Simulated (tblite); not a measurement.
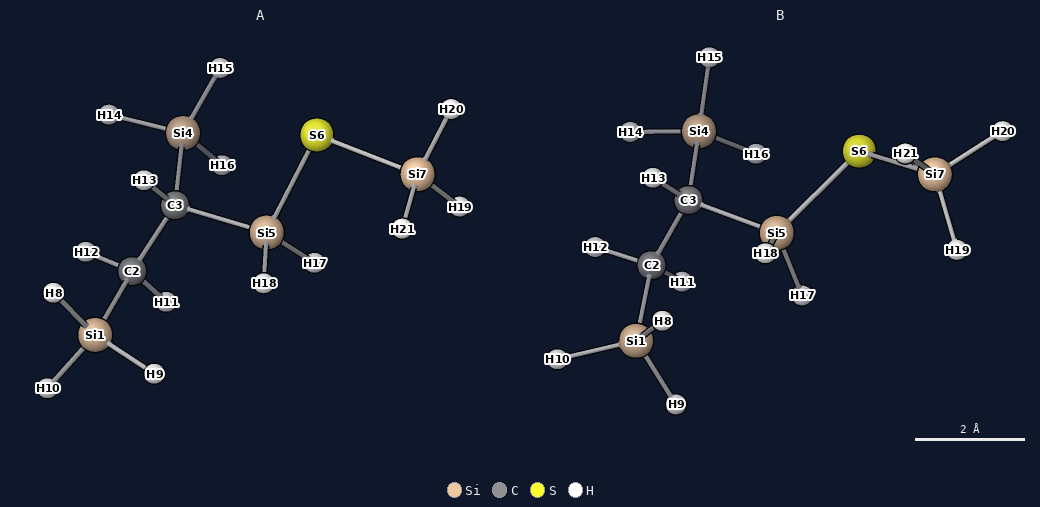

Two geometries of C₂H₁₄SSi₄, drawn at one scale. One is the start of a relaxation, the other its converged end. The picture is a ball-and-stick view, seen at a tilt.

Computed with GFN2-xTB geometry optimisation, gas phase (tblite 0.8.0). 

**Which of the two is the end point?**

Structure A is the relaxed one. The energy falls by 49.9 kJ/mol in 197 geometry steps. The atom that moves furthest after the best rigid fit is H8 (1.72 Å). Largest moves by element: H 1.72 Å, S 0.91 Å, Si 0.45 Å, C 0.18 Å. Near-neighbour distances that change, for instance: Si1–Si5 3.260 → 3.672 Å, C3–Si4 1.870 → 1.917 Å, C3–Si5 1.849 → 1.890 Å, Si1–C2 1.861 → 1.901 Å. Among the angles between lasting bonds that change: C3–Si5–H18 107.1° → 114.7°, S6–Si7–H20 109.6° → 103.1°, H19–Si7–H20 106.4° → 112.9°. Among other motions, groups turn about Si1–C2 by about 50°, C3–Si5 by about 30°, Si5–S6 by about 25°. Cost: 2.1 s on 1 thread of Arm Neoverse V2 (shared host).
